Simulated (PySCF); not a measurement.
# C6H11ClOSi (SMILES CCC(=O)/C(Cl)=C/[SiH2]C): what the fields show

```yaml
atoms:
  - { symbol: C, position_ang: [-3.7871, 0.2891, -1.0166] }
  - { symbol: C, position_ang: [-2.7019, -0.1312, -0.0356] }
  - { symbol: C, position_ang: [-1.3317, 0.2899, -0.4999] }
  - { symbol: O, position_ang: [-1.1346, 0.9121, -1.5179] }
  - { symbol: C, position_ang: [-0.1803, -0.1119, 0.3568] }
  - { symbol: Cl, position_ang: [-0.5277, -0.9329, 1.8383] }
  - { symbol: C, position_ang: [1.0863, 0.1256, 0.0188] }
  - { symbol: Si, position_ang: [2.5754, -0.3953, 1.0566] }
  - { symbol: C, position_ang: [4.1259, 0.1524, 0.1157] }
  - { symbol: H, position_ang: [-3.8261, 1.3725, -1.0929] }
  - { symbol: H, position_ang: [-3.5720, -0.1086, -2.0052] }
  - { symbol: H, position_ang: [-4.7570, -0.0777, -0.6910] }
  - { symbol: H, position_ang: [-2.8782, 0.3084, 0.9495] }
  - { symbol: H, position_ang: [-2.6969, -1.2163, 0.0949] }
  - { symbol: H, position_ang: [1.2208, 0.6446, -0.9211] }
  - { symbol: H, position_ang: [2.4859, 0.2597, 2.3664] }
  - { symbol: H, position_ang: [2.5427, -1.8540, 1.2153] }
  - { symbol: H, position_ang: [4.1590, 1.2316, -0.0055] }
  - { symbol: H, position_ang: [5.0248, -0.1454, 0.6457] }
  - { symbol: H, position_ang: [4.1676, -0.2916, -0.8751] }
```

Geometry: GFN2-xTB.

Level of theory: PBE0/pcSseg-1, SCF density, gas phase, non-relativistic in PySCF.

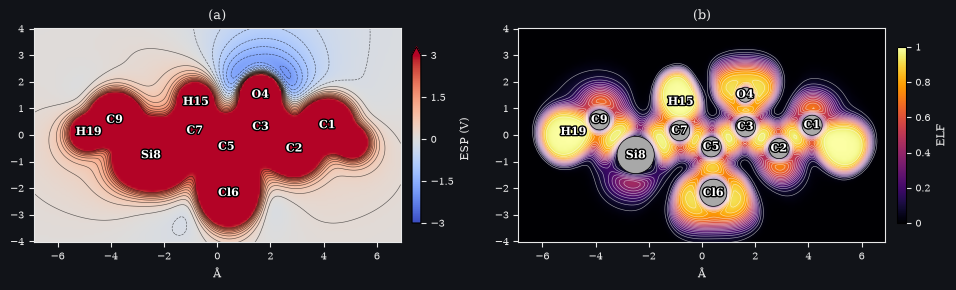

Figure 1. (a) molecular electrostatic potential; (b) electron localisation function on the plane of atoms C3, C5 and C7. Grey discs cover the atomic cores in the ELF map.

Describe what can be read from this map.

Answer. The section cuts through C, O, Cl, Si and H sites. C–O (1.21 Å): the ELF peaks at about 0.85 between the atoms: a multiple bond. C–C (1.33 Å): the ELF peaks at about 0.90 between the atoms; a multiple bond. C–Cl (1.73 Å): the ELF peaks at about 0.90 between the atoms, as expected for localised, covalent bonding. C–Si (1.89 Å): the ELF peaks at about 0.95 between the atoms, as expected for a shared electron pair. C–H (1.08 Å): the ELF climbs to about 1 towards the hydrogen, as it does in any bond to H; a covalent bond by its length. The ELF also peaks beside Cl6, away from the bonds: lone-pair regions. In this plane, outside the dense part of the molecule, the potential is most negative (−1.9 V) near O4.

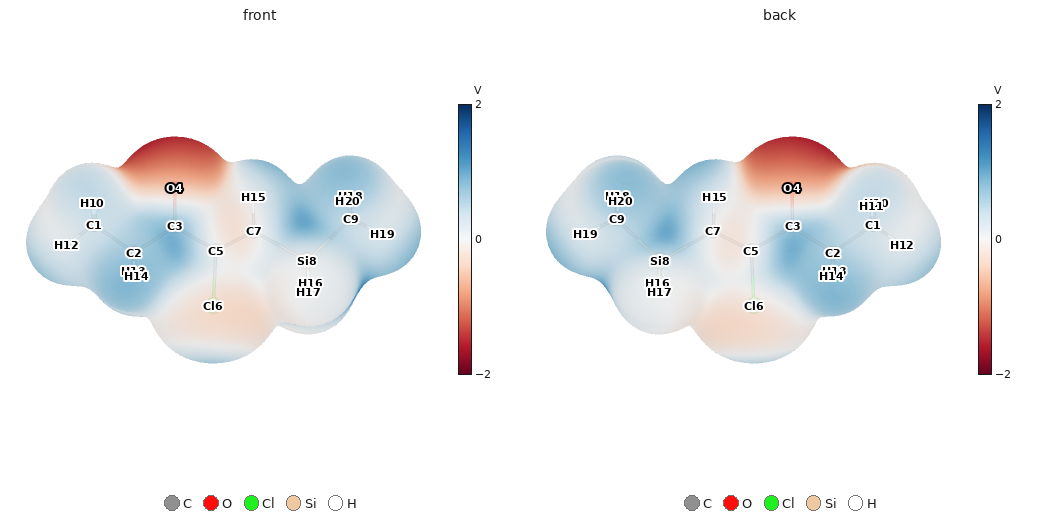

Figure 2. The molecular electrostatic potential painted on the density surface at 0.002 e/bohr³, seen from the front and from behind; the colour scale runs from red (negative) to blue (positive).

Describe the electrostatic potential map.

Answer. The most negative region (about −1.5 V) lies over O4, the most positive (about +1.1 V) over Si8. Cl6 shows a σ-hole: about +0.6 V at the tip opposite its bond, against about −0.1 V on its flanks. O4 is a likely acceptor of a hydrogen bond.

How polar is the molecule by this calculation?

Answer. Its dipole moment is 1.11 D.

Timing: the PBE0/pcSseg-1 NMR shielding run behind this (20 atoms in its input) took 55 s of wall time on one thread of Arm Neoverse V2, with a peak memory of 0.98 GiB. The host was shared with other jobs.
